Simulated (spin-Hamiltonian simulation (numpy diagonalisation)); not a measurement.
# Muon spin polarisation beside ¹⁹F nuclei

Without an applied field, a muon's spin precesses in the fields of nearby nuclear moments. The curve is computed for a muon at rest with two ¹⁹F nuclei at 1.08 Å, 157° apart, and a third at 2.45 Å, averaged over a powder.

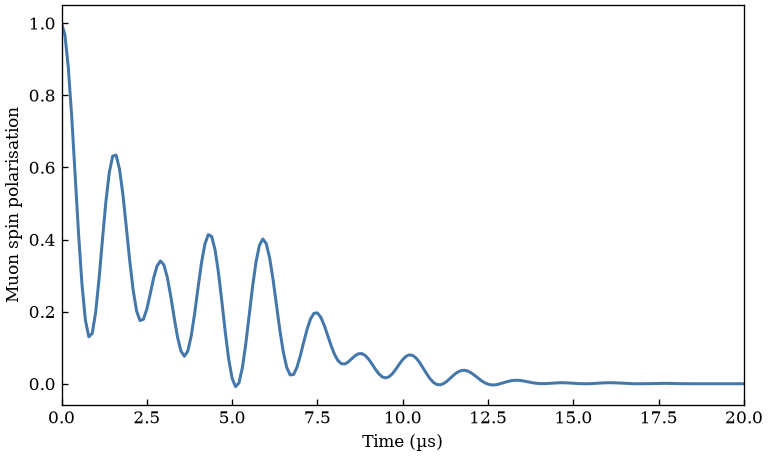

The polarisation first falls to 0.13 at 0.8 µs. Several frequencies overlap in the signal; the strongest parts are near 0.68 MHz. They scale with the dipolar frequency (μ₀/4π) h γ_μ γ_n / r³, 0.286 MHz for the nearest ¹⁹F nuclei, and so with 1/r³: the signal measures the distance to them. The whole curve is multiplied by a slow Gaussian damping (0.19 µs⁻¹) that stands for all other nuclei, so it tends to zero at long times.
